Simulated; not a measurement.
# Hf2N: a trial structure relaxed, part 2 of 3

Where does Hf2N go from the start given, MgGa2 type (P6_3/mmc, No. 194)?

DFT PBE, scalar-relativistic, plane waves, PAW.

**3. A loose first relaxation**

input.yaml: that of step 2 with these lines changed.

```diff
@@ -25 +25,6 @@
   eigenvalues: true
+relax:
+  adjacent_minimum: "off"
+  f_tol: 0.04
+  max_steps: 70
+  cell: { stress_tol: 0.4 }
```

Run with:

```bash
dft run input.yaml --threads 1 --pin off --max-ram 2560MiB --backend cpu --events-out ev --progress --plain --runs-dir out
```

Log:

```text
Warning: RAYON_NUM_THREADS=1 ignored (pool sized by the plan → 1); use --threads N
Engine: dft, x86_64-unknown-linux-gnu
Pseudopotentials: kind: paw
Pseudopotential: Hf, paw, valence charge 26, recommended cutoff 420 eV (normal), Hf.paw
Pseudopotential: N, paw, valence charge 5, recommended cutoff 420 eV (normal), N.paw
Functional definition: PBE
  parameter kappa = 0.804
  parameter beta = 0.06672455060314922
  exchange = pbe_x(kappa = kappa, mu = beta*pi^2/3)
  correlation = pbe_c(beta = beta)
Crystal: 6 atoms, lattice volume = 93.427 Å³
Basis set: ecut = 420 eV, 1809 PW (Γ), exchange–correlation on 60×60×90 points (8 copies of the dense FFT grid, shifted against one another)
Bands: 69, of which v1, the nominal top of the filled ones, is band 57 counted from 1 (56 counted from 0)
Symmetry: 24 space group operations
Space group: P63/mmc (ITA 194), of the structure as read, at distance tolerance 4.5e-5 Å
k-points: 21 of 144
Non-local potential: Hf, projectors of the file, l = 0: 3, l = 1: 2, l = 2: 2, l = 3: 3
Non-local potential: N, projectors of the file, l = 0: 2, l = 1: 2, l = 2: 1
PAW form: soft (Blöchl's): semilocal exchange-correlation on the pseudo side does not see the compensation charge
PAW one-centre angular grid: Hf, 590 points (default); XC on 64 Gauss nodes
PAW one-centre angular grid: N, 110 points (default); XC on 64 Gauss nodes
Initial density: superposition of atomic densities (neutral atoms: chi_scale 0, normalization atom), corrected by the library's trained network
Initial wavefunctions: pseudopotential atomic-orbital guess
Functional: x = pbe(κ = 0.804, μ = 0.2195149727645171), c = pbe(β = 0.06672455060314922)
SCF iter   1: F=—  HF=-63638.262032 eV  |F-HF|=—  |Δ(HF+E_count)|=         —  Δρ=1.27e-2  dr2=1.89e-1  ethr=1.77e-3  ⟨swp⟩=5.2  Hψ=4457  notcnv=0  defer=4
preconditioner: auto → Kerker (q_TF=auto, 2.820 Å⁻¹)  [metal: Δε(μ)=0.006 eV  Ē_g=16.414 eV  σ=0.100 eV  W_gap=0.03  n_scr=34 (ndim 8)  ℏωp=39.6 eV  f_vac=0.000  D(μ)=9.69/eV (n_scr^D=134)]
SCF iter   2: F=—  HF=-63638.225708 eV  |F-HF|=—  |Δ(HF+E_count)|=   3.63e-2  Δρ=7.51e-3  dr2=7.51e-2  ethr=1.66e-4  ⟨swp⟩=1.3  Hψ=1691  notcnv=0  defer=4
SCF iter   3: F=—  HF=-63638.215514 eV  |F-HF|=—  |Δ(HF+E_count)|=   1.02e-2  Δρ=1.85e-3  dr2=4.63e-3  ethr=6.59e-5  ⟨swp⟩=2.0  Hψ=2132  notcnv=0  defer=4
SCF iter   4: F=—  HF=-63638.211230 eV  |F-HF|=—  |Δ(HF+E_count)|=   4.28e-3  Δρ=1.20e-3  dr2=1.07e-3  ethr=4.06e-6  ⟨swp⟩=2.4  Hψ=2604  notcnv=0  defer=4
SCF iter   5: F=—  HF=-63638.211712 eV  |F-HF|=—  |Δ(HF+E_count)|=   4.82e-4  Δρ=2.83e-4  dr2=9.42e-5  ethr=9.34e-7  ⟨swp⟩=2.0  Hψ=2586  notcnv=0  defer=4
SCF iter   6: F=—  HF=-63638.211702 eV  |F-HF|=—  |Δ(HF+E_count)|=   9.57e-6  Δρ=7.84e-5  dr2=4.43e-6  ethr=8.26e-8  ⟨swp⟩=2.1  Hψ=2397  notcnv=0  defer=4
SCF iter   7: F=—  HF=-63638.211704 eV  |F-HF|=—  |Δ(HF+E_count)|=   1.58e-6  Δρ=2.96e-5  dr2=9.72e-7  ethr=3.88e-9  ⟨swp⟩=2.5  Hψ=2634  notcnv=0  defer=4
SCF iter   8: F=—  HF=-63638.211703 eV  |F-HF|=—  |Δ(HF+E_count)|=   2.10e-7  Δρ=7.92e-6  dr2=6.39e-8  ethr=8.77e-11  ⟨swp⟩=11.0  Hψ=9591  notcnv=0
SCF iter   9: F=-63638.211703 eV  HF=-63638.211703 eV  |F-HF|=6.16e-9  |Δ(HF+E_count)|=   4.71e-9  Δρ=2.48e-6  dr2=8.86e-9  ethr=5.60e-11  ⟨swp⟩=5.4  Hψ=5946  notcnv=0
SCF 1 converged in 9 iterations: F = -63638.211703 eV  dr2 = 8.86e-9
relax step   1: F+E_penalty+E_count = -63638.21170335 eV  Δ(F+E_penalty+E_count) = +0.000e0 eV  max|allowed force component| = 2.274e-1 eV/Å  Δτ_max = 0.0000 Å  P = +17.487 GPa  Ω = 93.427 Å³  (9 SCF iters, dr2 threshold 1.00e-7 eV, accepted)
Crystal: 6 atoms, lattice volume = 103.274 Å³
Basis set: ecut = 420 eV, 1971 PW (Γ), exchange–correlation on 60×60×90 points (8 copies of the dense FFT grid, shifted against one another)
Initial density: handed on by an earlier stage of this run
Initial wavefunctions: those handed on with the density
iter 1 solved again at ethr=6.28e-4 eV; its pass at ethr=3.10e-3 eV (dr2=7.16e-1 eV) is discarded
SCF iter   1: F=—  HF=-63639.336311 eV  |F-HF|=—  |Δ(HF+E_count)|=         —  Δρ=1.99e-2  dr2=7.16e-1  ethr=6.28e-4  ⟨swp⟩=1.1  Hψ=7816  notcnv=0
preconditioner: auto → Kerker (q_TF=auto, 2.774 Å⁻¹)  [metal: Δε(μ)=0.007 eV  Ē_g=16.242 eV  σ=0.100 eV  W_gap=0.04  n_scr=34 (ndim 8)  ℏωp=37.6 eV  f_vac=0.000  D(μ)=11.03/eV (n_scr^D=134)]
SCF iter   2: F=—  HF=-63639.264064 eV  |F-HF|=—  |Δ(HF+E_count)|=   7.22e-2  Δρ=1.11e-2  dr2=2.47e-1  ethr=6.28e-4  ⟨swp⟩=1.0  Hψ=1450  notcnv=0
SCF iter   3: F=—  HF=-63639.228820 eV  |F-HF|=—  |Δ(HF+E_count)|=   3.52e-2  Δρ=2.21e-3  dr2=4.68e-3  ethr=2.17e-4  ⟨swp⟩=2.0  Hψ=1792  notcnv=0
SCF iter   4: F=—  HF=-63639.228451 eV  |F-HF|=—  |Δ(HF+E_count)|=   3.69e-4  Δρ=1.59e-3  dr2=3.17e-3  ethr=4.10e-6  ⟨swp⟩=2.0  Hψ=2704  notcnv=0
SCF iter   5: F=—  HF=-63639.226546 eV  |F-HF|=—  |Δ(HF+E_count)|=   1.91e-3  Δρ=7.50e-4  dr2=8.39e-4  ethr=2.78e-6  ⟨swp⟩=2.0  Hψ=2318  notcnv=0
SCF iter   6: F=—  HF=-63639.226052 eV  |F-HF|=—  |Δ(HF+E_count)|=   4.94e-4  Δρ=1.54e-4  dr2=2.68e-5  ethr=7.36e-7  ⟨swp⟩=2.0  Hψ=2621  notcnv=0
SCF iter   7: F=—  HF=-63639.226019 eV  |F-HF|=—  |Δ(HF+E_count)|=   3.27e-5  Δρ=8.21e-5  dr2=6.92e-6  ethr=2.35e-8  ⟨swp⟩=2.0  Hψ=2614  notcnv=0
SCF iter   8: F=-63639.226012 eV  HF=-63639.226012 eV  |F-HF|=2.01e-7  |Δ(HF+E_count)|=   7.27e-6  Δρ=2.09e-5  dr2=3.54e-7  ethr=5.26e-10  ⟨swp⟩=7.2  Hψ=7885  notcnv=0
SCF 2 converged in 8 iterations: F = -63639.226012 eV  dr2 = 3.54e-7
relax step   2: F+E_penalty+E_count = -63639.22601185 eV  Δ(F+E_penalty+E_count) = -1.014e0 eV  max|allowed force component| = 8.505e-1 eV/Å  Δτ_max = 0.0130 Å  P = +6.785 GPa  Ω = 103.274 Å³  energy of the carried Pulay correction = -1.580e-2 eV  (8 SCF iters, dr2 threshold 6.00e-7 eV, accepted)
Crystal: 6 atoms, lattice volume = 108.876 Å³
Basis set: ecut = 420 eV, 2139 PW (Γ), exchange–correlation on 60×60×90 points (8 copies of the dense FFT grid, shifted against one another)
iter 1 solved again at ethr=1.82e-4 eV; its pass at ethr=3.10e-3 eV (dr2=2.07e-1 eV) is discarded
SCF iter   1: F=—  HF=-63640.348840 eV  |F-HF|=—  |Δ(HF+E_count)|=         —  Δρ=1.42e-2  dr2=2.09e-1  ethr=1.82e-4  ⟨swp⟩=1.3  Hψ=8239  notcnv=0
preconditioner: auto → Kerker (q_TF=auto, 2.749 Å⁻¹)  [metal: Δε(μ)=0.007 eV  Ē_g=16.173 eV  σ=0.100 eV  W_gap=0.04  n_scr=34 (ndim 8)  ℏωp=36.6 eV  f_vac=0.000  D(μ)=7.39/eV (n_scr^D=96)]
SCF iter   2: F=—  HF=-63640.318391 eV  |F-HF|=—  |Δ(HF+E_count)|=   3.04e-2  Δρ=8.11e-3  dr2=8.13e-2  ethr=1.82e-4  ⟨swp⟩=1.0  Hψ=1449  notcnv=0
SCF iter   3: F=—  HF=-63640.301800 eV  |F-HF|=—  |Δ(HF+E_count)|=   1.66e-2  Δρ=1.55e-3  dr2=3.03e-3  ethr=7.13e-5  ⟨swp⟩=2.0  Hψ=2030  notcnv=0
SCF iter   4: F=—  HF=-63640.302188 eV  |F-HF|=—  |Δ(HF+E_count)|=   3.88e-4  Δρ=7.01e-4  dr2=3.89e-4  ethr=2.66e-6  ⟨swp⟩=2.0  Hψ=2658  notcnv=0
SCF iter   5: F=—  HF=-63640.301566 eV  |F-HF|=—  |Δ(HF+E_count)|=   6.22e-4  Δρ=2.59e-4  dr2=8.29e-5  ethr=3.41e-7  ⟨swp⟩=3.0  Hψ=3151  notcnv=0
SCF iter   6: F=—  HF=-63640.301500 eV  |F-HF|=—  |Δ(HF+E_count)|=   6.56e-5  Δρ=8.76e-5  dr2=1.28e-5  ethr=7.27e-8  ⟨swp⟩=2.0  Hψ=2630  notcnv=0
SCF iter   7: F=—  HF=-63640.301499 eV  |F-HF|=—  |Δ(HF+E_count)|=   6.00e-7  Δρ=2.95e-5  dr2=1.60e-6  ethr=1.12e-8  ⟨swp⟩=1.8  Hψ=1683  notcnv=0
SCF iter   8: F=-63640.301499 eV  HF=-63640.301499 eV  |F-HF|=4.32e-8  |Δ(HF+E_count)|=   1.03e-7  Δρ=9.12e-6  dr2=1.21e-7  ethr=5.26e-10  ⟨swp⟩=7.5  Hψ=6850  notcnv=0
SCF 3 converged in 8 iterations: F = -63640.301499 eV  dr2 = 1.21e-7
relax step   3: F+E_penalty+E_count = -63640.30149919 eV  Δ(F+E_penalty+E_count) = -1.075e0 eV  max|allowed force component| = 1.671e0 eV/Å  Δτ_max = 0.0852 Å  P = -0.329 GPa  Ω = 108.876 Å³  energy of the carried Pulay correction = -2.411e-2 eV  (8 SCF iters, dr2 threshold 6.00e-7 eV, accepted)
[... from here on, the SCF cycles and remarks between the steps are left out ...]
relax step   4: F+E_penalty+E_count = -63641.19506090 eV  Δ(F+E_penalty+E_count) = -8.936e-1 eV  max|allowed force component| = 1.533e0 eV/Å  Δτ_max = 0.0964 Å  P = -2.910 GPa  Ω = 109.072 Å³  energy of the carried Pulay correction = -2.439e-2 eV  (8 SCF iters, dr2 threshold 6.00e-7 eV, accepted)
relax step   5: F+E_penalty+E_count = -63641.80965375 eV  Δ(F+E_penalty+E_count) = -6.146e-1 eV  max|allowed force component| = 5.417e-1 eV/Å  Δτ_max = 0.1043 Å  P = -1.628 GPa  Ω = 106.518 Å³  energy of the carried Pulay correction = -2.067e-2 eV  (10 SCF iters, dr2 threshold 6.00e-7 eV, accepted)
relax step   6: F+E_penalty+E_count = -63641.69829767 eV  Δ(F+E_penalty+E_count) = +1.114e-1 eV  max|allowed force component| = 8.544e-1 eV/Å  Δτ_max = 0.0612 Å  P = +5.307 GPa  Ω = 100.385 Å³  energy of the carried Pulay correction = -1.133e-2 eV  (9 SCF iters, dr2 threshold 6.00e-7 eV, rejected (line search))
relax step   7: F+E_penalty+E_count = -63641.82893074 eV  Δ(F+E_penalty+E_count) = -1.928e-2 eV  max|allowed force component| = 1.180e-1 eV/Å  Δτ_max = 0.0332 Å  P = -2.438 GPa  Ω = 107.667 Å³  energy of the carried Pulay correction = -2.236e-2 eV  (10 SCF iters, accepted)
relax step   8: F+E_penalty+E_count = -63641.85939974 eV  Δ(F+E_penalty+E_count) = -3.047e-2 eV  max|allowed force component| = 1.294e-3 eV/Å  Δτ_max = 0.0055 Å  P = -0.157 GPa  Ω = 105.038 Å³  energy of the carried Pulay correction = -1.847e-2 eV  (8 SCF iters, dr2 threshold 6.00e-7 eV, accepted)
relax step   9: F+E_penalty+E_count = -63641.85986685 eV  Δ(F+E_penalty+E_count) = -4.671e-4 eV  max|allowed force component| = 7.761e-4 eV/Å  Δτ_max = 0.0001 Å  P = +0.012 GPa  Ω = 104.888 Å³  energy of the carried Pulay correction = -1.824e-2 eV  (6 SCF iters, dr2 threshold 4.68e-7 eV, accepted)
relax step  10: F+E_penalty+E_count = -63641.98187782 eV  Δ(F+E_penalty+E_count) = -1.220e-1 eV  max|allowed force component| = 7.723e-4 eV/Å  Δτ_max = 0.0000 Å  P = +1.320 GPa  Ω = 104.888 Å³  stress off target by 1.96e0 GPa  SCF on the basis re-selected at this cell (its energy is not comparable with the rows above)  (7 SCF iters)
relax step  11: F+E_penalty+E_count = -63641.99213779 eV  Δ(F+E_penalty+E_count) = -1.026e-2 eV  max|allowed force component| = 1.869e-4 eV/Å  Δτ_max = 0.0000 Å  P = +0.322 GPa  Ω = 106.322 Å³  energy of the carried Pulay correction = -2.025e-3 eV  (6 SCF iters, dr2 threshold 6.00e-7 eV, accepted)
relax step  12: F+E_penalty+E_count = -63641.99210264 eV  Δ(F+E_penalty+E_count) = +3.515e-5 eV  max|allowed force component| = 1.683e-5 eV/Å  Δτ_max = 0.0000 Å  P = +0.009 GPa  Ω = 106.765 Å³  energy of the carried Pulay correction = -2.690e-3 eV  (6 SCF iters, dr2 threshold 4.60e-7 eV, accepted)
iter 1 solved again at ethr=2.66e-8 eV; its pass at ethr=3.10e-3 eV (dr2=3.03e-5 eV) is discarded
SCF iter   1: F=—  HF=-63641.994802 eV  |F-HF|=—  |Δ(HF+E_count)|=         —  Δρ=7.34e-5  dr2=1.55e-6  ethr=2.66e-8  ⟨swp⟩=3.8  Hψ=8656  notcnv=0
preconditioner: auto → Kerker (q_TF=auto, 2.758 Å⁻¹)  [metal: Δε(μ)=0.025 eV  Ē_g=16.234 eV  σ=0.100 eV  W_gap=0.14  n_scr=40 (ndim 8)  ℏωp=37.0 eV  f_vac=0.000  D(μ)=10.68/eV (n_scr^D=144)]
SCF iter   2: F=—  HF=-63641.994891 eV  |F-HF|=—  |Δ(HF+E_count)|=   8.85e-5  Δρ=3.88e-5  dr2=3.16e-7  ethr=1.36e-9  ⟨swp⟩=2.0  Hψ=2607  notcnv=0
SCF iter   3: F=—  HF=-63641.994891 eV  |F-HF|=—  |Δ(HF+E_count)|=   6.18e-7  Δρ=1.80e-5  dr2=4.99e-8  ethr=2.78e-10  ⟨swp⟩=2.0  Hψ=2344  notcnv=0
SCF iter   4: F=—  HF=-63641.994892 eV  |F-HF|=—  |Δ(HF+E_count)|=   1.97e-7  Δρ=3.32e-6  dr2=6.71e-9  ethr=4.38e-11  ⟨swp⟩=2.0  Hψ=2343  notcnv=0
iter 5 did not close the SCF: its close was put off for the readings that it lacked (scf_convergence_deferred on its scf_iter line)
SCF iter   5: F=-63641.994892 eV  HF=-63641.994892 eV  |F-HF|=2.18e-11  |Δ(HF+E_count)|=   5.59e-9  Δρ=5.67e-7  dr2=1.11e-10  ethr=5.88e-12  ⟨swp⟩=2.0  Hψ=2623  notcnv=0
SCF iter   6: F=-63641.994892 eV  HF=-63641.994892 eV  |F-HF|=1.46e-11  |Δ(HF+E_count)|=  8.73e-11  Δρ=1.26e-7  dr2=1.11e-11  ethr=1.00e-12  ⟨swp⟩=3.6  Hψ=5807  notcnv=0
SCF 13 converged in 6 iterations: F = -63641.994892 eV  dr2 = 1.11e-11
relax step  13: F+E_penalty+E_count = -63641.99489167 eV  Δ(F+E_penalty+E_count) = -2.789e-3 eV  max|allowed force component| = 1.679e-5 eV/Å  Δτ_max = 0.0000 Å  P = +0.008 GPa  Ω = 106.765 Å³  stress off target by 2.69e-2 GPa  SCF on the basis re-selected at this cell (its energy is not comparable with the rows above)  (6 SCF iters)
basis re-selected at this cell: Δ(F+E_penalty+E_count) = -2.789e-3 eV, ΔP = -0.001 GPa vs the last step (what re-selecting the basis moved, of the pressure what is left beyond the Pulay correction that the steps carried, after the strain that the cell walked since its last selection, with what the two solves' SCF thresholds leave and, on support functions, any second-order correction that the steps lacked; it is no measure of the basis error at this ecutwfc). This SCF's stress stands 2.69e-2 GPa from its target on what of the cell is left free (relax.cell.stress_tol is 4.00e-1 GPa) and its largest allowed force component is 1.68e-5 eV/Å (relax.f_tol is 4.00e-2 eV/Å): within both
SCF converged after 6 iterations
Free energy (F): -63641.994892 eV
Harris-Foulkes:  -63641.994892 eV  (|F-HF|=1.46e-11)
Internal energy: -63641.941484 eV  (E = F + TS)
E sigma→0 (E₀):  -63641.968188 eV
Entropy (-TS):   -0.053408 eV (-8.901 meV/atom)
Fermi energy:    17.392608 eV
--- Per-component energies (eV) ---
  E_band       = -4.395375
  E_kinetic    = 1952.517886
  E_local      = -22783.899366  (includes V_loc(G=0)·N_el)
  E_nonlocal   = -4882.569445
  E_hartree    = 10638.948320
  E_xc         = -1318.484241
  E_vxc        = -1214.691678  (∫ρ·V_xc dr)
  E_paw        = -27964.968330  (= ΣΔE_a)
  E_vpaw       = 5646.350031  (= ΣTr[D̂ρ^β])
  E_aug_tail   = 0.000145  (compensation charges beyond the density's cutoff)
  E_ewald      = -19283.486453
  E_smearing   = -0.053408  (= −TS)
  E_closure    = -0.000000  (closes the sum)
  Σ components = -63641.994892   (vs F -63641.994892, Δ=0.00e0)
--- Forces (eV/Å), atoms counted from 1 ---
  atom   1  Hf     0.00000000    -0.00000000     0.00001679
  atom   2  Hf    -0.00000000     0.00000000     0.00001679
  atom   3  Hf     0.00000000    -0.00000000    -0.00001679
  atom   4  Hf    -0.00000000     0.00000000    -0.00001679
  atom   5  N      0.00000000    -0.00000000     0.00000000
  atom   6  N     -0.00000000     0.00000000     0.00000000
  max |Σ_I F_I| component: 9.25e-18 eV/Å
--- Stress (GPa, compression-positive) ---
        0.025728      -0.000000      -0.000000
       -0.000000       0.025728      -0.000000
       -0.000000      -0.000000      -0.026884
  P = ⅓ Tr σ = 0.0082 GPa (0.082 kbar)
--- Band table (eV; the first three rows and the last of 21) ---
  k-point 0: bands = ["-44.5515", "-44.4523", "-44.3450", "-44.2506", "-13.9073", "-13.8052", "-13.8052", "-13.6321", "-13.6321", "-13.5488", "-12.7090", "-12.7090", "-12.5767", "-12.5767", "-12.5759", "-12.3333", "3.7280", "4.9309", "5.5259", "5.5263", "5.5387", "5.5442", "5.5495", "5.5495", "5.5695", "5.5854", "5.5854", "5.5955", "5.6072", "5.6072", "5.6121", "5.6121", "5.6167", "5.6167", "5.6385", "5.6385", "5.6423", "5.6423", "5.6531", "5.6832", "5.6832", "5.6868", "5.6878", "5.6895", "5.6914", "5.7131", "12.7026", "13.0631", "13.9044", "13.9044", "15.1386", "15.1386", "15.3320", "15.3320", "16.0619", "16.4587", "17.7774", "18.0818", "18.0818", "18.2914", "19.1455", "19.1455", "19.6683", "19.6683", "19.9235", "20.9433", "20.9433", "21.0319", "21.0319"]
  k-point 1: bands = ["-44.5371", "-44.4669", "-44.3313", "-44.2645", "-13.7803", "-13.7803", "-13.7264", "-13.6579", "-13.6579", "-13.3820", "-12.7868", "-12.6899", "-12.6899", "-12.5963", "-12.5963", "-12.5237", "3.8831", "4.7291", "5.5261", "5.5272", "5.5395", "5.5434", "5.5607", "5.5607", "5.5695", "5.5890", "5.5890", "5.6088", "5.6127", "5.6127", "5.6162", "5.6162", "5.6171", "5.6171", "5.6250", "5.6250", "5.6314", "5.6385", "5.6385", "5.6716", "5.6716", "5.6869", "5.6877", "5.6897", "5.6908", "5.6911", "13.1164", "13.5792", "14.0515", "14.0515", "14.9111", "14.9111", "15.7408", "15.7408", "15.9516", "17.3821", "17.6679", "17.7894", "17.8309", "17.8309", "19.4390", "19.5015", "19.5015", "19.6105", "19.6105", "20.2212", "20.2212", "20.8582", "20.8582"]
  k-point 2: bands = ["-44.5021", "-44.5021", "-44.2980", "-44.2980", "-13.7195", "-13.7195", "-13.7195", "-13.7195", "-13.2715", "-13.2715", "-12.9646", "-12.9646", "-12.6433", "-12.6433", "-12.6433", "-12.6433", "4.2821", "4.2821", "5.5280", "5.5280", "5.5414", "5.5414", "5.5868", "5.5868", "5.5868", "5.5868", "5.5910", "5.5910", "5.6055", "5.6055", "5.6055", "5.6055", "5.6257", "5.6257", "5.6257", "5.6257", "5.6453", "5.6453", "5.6453", "5.6453", "5.6453", "5.6453", "5.6873", "5.6873", "5.6905", "5.6905", "13.8951", "13.8951", "14.4439", "14.4439", "14.4439", "14.4439", "16.3571", "16.3571", "16.8128", "16.8128", "16.8128", "16.8128", "18.3500", "18.3500", "19.5906", "19.5906", "19.5906", "19.5906", "19.9567", "19.9567", "20.2804", "20.2804", "20.2804"]
  k-point 20: bands = ["-44.4009", "-44.4009", "-44.4009", "-44.4009", "-13.8563", "-13.8563", "-13.2008", "-13.2008", "-13.2008", "-13.2008", "-13.1112", "-13.1112", "-13.1112", "-13.1112", "-12.4883", "-12.4883", "4.3922", "4.3922", "5.5787", "5.5787", "5.5818", "5.5818", "5.5818", "5.5818", "5.5896", "5.5896", "5.5896", "5.5896", "5.5927", "5.5927", "5.6074", "5.6074", "5.6074", "5.6074", "5.6410", "5.6410", "5.6410", "5.6410", "5.6487", "5.6487", "5.6487", "5.6487", "5.6510", "5.6510", "5.6561", "5.6561", "13.6525", "13.6525", "13.6525", "13.6525", "14.9549", "14.9549", "16.9626", "16.9626", "17.2941", "17.2941", "17.2941", "17.2941", "17.4940", "17.4940", "18.6632", "18.6632", "18.6632", "18.6632", "20.4505", "20.4505", "20.4505", "20.4505", "22.3968"]
--- Relaxed structure (11 steps of the walk, 10 accepted, 2 SCFs on fresh bases) ---
  F+E_penalty+E_count = -63641.99489167 eV   max|allowed force component| = 1.679e-5 eV/Å   (the final SCF, on the basis selected at the relaxed cell)
  cell:  # Å, volume = 106.7650 Å³
    - [4.69920949092172, 3.3382513715428294e-11, -5.855652903612804e-30]
    - [-2.34960474548977, 4.069634796826458, -7.136759987170356e-19]
    - [-1.8485547213079717e-33, -1.3248307584089084e-18, 5.582758405706712]
  atoms:
    - { symbol: Hf, position: [0.33333333333333337, 0.6666666666666666, 0.49999988355708397] }
    - { symbol: Hf, position: [0.6666666666666667, 0.33333333333333326, 0.9999998835570837] }
    - { symbol: Hf, position: [0.33333333333333337, 0.6666666666666666, 1.1644291616755077e-7] }
    - { symbol: Hf, position: [0.6666666666666667, 0.33333333333333326, 0.5000001164429162] }
    - { symbol: N, position: [4.875010171730191e-34, 4.935195482492292e-34, 0.25] }
    - { symbol: N, position: [-1.0833355937178202e-33, -6.7407548053553255e-34, 0.7500000000000001] }
```

Wall time 65 s (1 thread of Intel Xeon 6975P-C (Granite Rapids), shared host); peak memory 0.49 GiB.

Step by step:

```
step  energy from step 1 (eV/cell)  largest force component (eV/Å)  pressure (GPa)  volume (Å³)
   1                        0.0000                          0.2274           17.49        93.43
   2                       -1.0143                          0.8505            6.78       103.27
   3                       -2.0898                          1.6714           -0.33       108.88
   4                       -2.9834                          1.5331           -2.91       109.07
   5                       -3.5980                          0.5417           -1.63       106.52
   6                       -3.4866                          0.8544            5.31       100.39
   7                       -3.6172                          0.1180           -2.44       107.67
   8                       -3.6477                          0.0013           -0.16       105.04
   9                       -3.6482                          0.0008            0.01       104.89
  10                       -3.7702                          0.0008            1.32       104.89
  11                       -3.7804                          0.0002            0.32       106.32
  12                       -3.7804                          0.0000            0.01       106.77
  13                       -3.7832                          0.0000            0.01       106.77
```

Step 1 is the start. Steps 10, 13 each repeat the geometry before them on a plane-wave basis chosen anew, so the energy can jump there without any move. Step 6 was tried and not accepted.

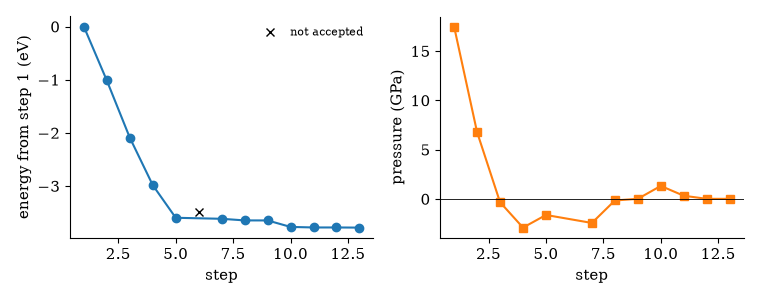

Energy and pressure along the relaxation.

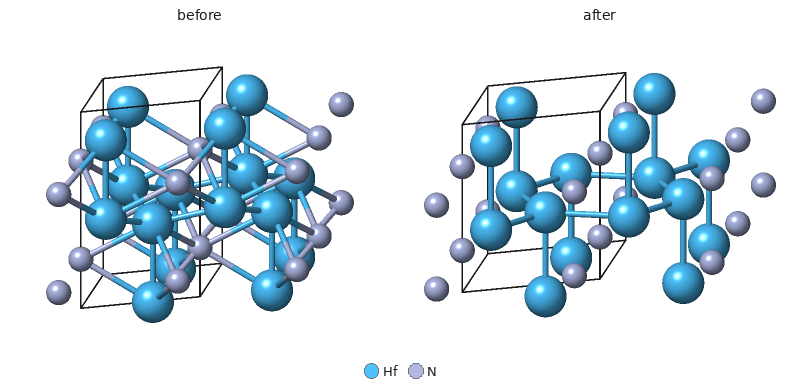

The structure before (left) and after (right) the relaxation, drawn at the same scale.

|  | before | after | change |
| --- | --- | --- | --- |
| a (Å) | 4.064 | 4.699 | +15.6 % |
| b (Å) | 4.064 | 4.699 | +15.6 % |
| c (Å) | 6.533 | 5.583 | -14.5 % |
| volume (Å³/atom) | 15.57 | 17.79 | +14.3 % |
| shortest distance (Å) | 2.435 | 2.713 | +11.4 % |
| space group (0.01 Å) | P6_3/mmc | P6/mmm | changed |

(Part 2 of 3 ends here.)
